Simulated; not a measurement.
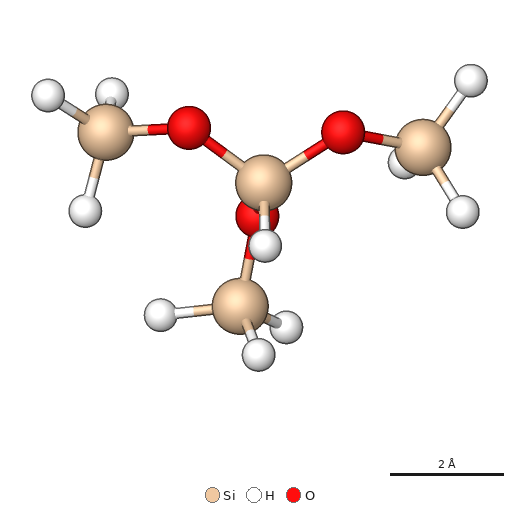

Starting structure of Si4H10O3. Style: ball-and-stick. Shown at a tilt.

The run prepares the start of a later molecular dynamics calculation, from a guessed geometry.

Level of theory: RKS PBE0-D4/STO-3G.

Input file:
```yaml
crystal:
  periodic: [false, false, false]
  atoms:
    - { symbol: Si, position_ang: [0.0, 0.0, 0.0] }
    - { symbol: H, position_ang: [0.0, 0.0, 1.46] }
    - { symbol: O, position_ang: [1.5842, 0.0, -0.5594] }
    - { symbol: Si, position_ang: [2.4906, -1.3762, -0.8866] }
    - { symbol: H, position_ang: [1.6598, -2.3521, -1.5857] }
    - { symbol: H, position_ang: [3.6318, -1.0202, -1.7249] }
    - { symbol: H, position_ang: [2.9691, -1.9538, 0.366] }
    - { symbol: O, position_ang: [-0.7913, 1.3709, -0.5594] }
    - { symbol: Si, position_ang: [-2.4002, 1.4263, -1.0396] }
    - { symbol: H, position_ang: [-3.2124, 0.6421, -0.1138] }
    - { symbol: H, position_ang: [-2.862, 2.8114, -1.0378] }
    - { symbol: H, position_ang: [-2.5267, 0.8736, -2.385] }
    - { symbol: O, position_ang: [-0.7913, -1.3709, -0.5594] }
    - { symbol: Si, position_ang: [-1.673, -2.4329, 0.3983] }
    - { symbol: H, position_ang: [-1.2634, -2.287, 1.792] }
    - { symbol: H, position_ang: [-3.0964, -2.1323, 0.2761] }
    - { symbol: H, position_ang: [-1.4264, -3.8036, -0.0398] }
basis:
  gaussian: { orbitals: STO-3G }
hamiltonian:
  xc: pbe0
  dispersion: d4
relax:
  f_tol: 0.02
  max_steps: 40
output:
  orbitals: {}
```

Command:
```bash
dft run input.yaml --threads 1 --pin off --max-ram 2048MiB --backend cpu --events-out ev --progress --plain --runs-dir out
```

> What does the optimiser find from here?

After 33 geometry steps the energy has fallen by 8.49 kcal/mol. The largest force component goes from 0.8 to 0.012 eV/Å. The atom that moves furthest after the best rigid fit is H10 (2.42 Å). By element the largest moves are H 2.42 Å, O 1.04 Å, Si 0.89 Å. Some distances before and after: O3–Si4 1.680 → 1.697 Å, Si14–H17 1.460 → 1.444 Å, O13–Si14 1.680 → 1.691 Å, Si14–H15 1.460 → 1.450 Å. Bond angles that change, for instance: Si1–O3–Si4 125.0° → 117.5°, O3–Si1–O13 109.5° → 103.1°, Si1–O8–Si9 125.0° → 118.8°. Among other motions, groups turn about Si1–O8 by about 90°, Si1–O13 by about 45°, Si1–O3 by about 35°.

Final geometry:

```xyz
17

Si   -0.0736   -0.1166    0.6312
H     0.1366    0.1056    2.0478
O     1.3142    0.2052   -0.2493
Si    1.8408   -0.9799   -1.3431
H     0.8450   -1.3119   -2.3413
H     2.9763   -0.3920   -2.0152
H     2.2765   -2.1979   -0.6929
O    -1.3264    0.9140    0.2127
Si   -1.7128    1.1066   -1.4277
H    -2.0265   -0.1583   -2.0632
H    -2.8765    1.9599   -1.4763
H    -0.6393    1.7278   -2.1767
O    -0.4129   -1.7139    0.2373
Si   -1.7221   -2.5025    0.9618
H    -1.6473   -2.4463    2.4083
H    -2.9878   -1.9247    0.5562
H    -1.6718   -3.8798    0.5314
```

The end point in the same view:

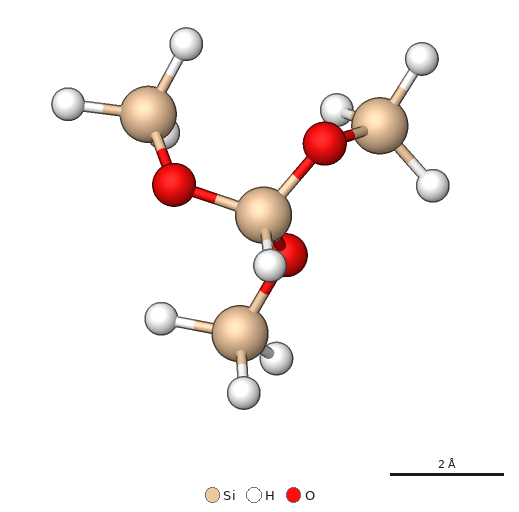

Limits of the set-up: STO-3G is a minimal basis, so the numbers are rough.

The PBE0-D4/STO-3G relaxation behind this (17 atoms in its input) needed 3 min on one thread of Arm Neoverse V2, with a peak memory of 0.18 GiB. The host was shared, and the program was a development build.
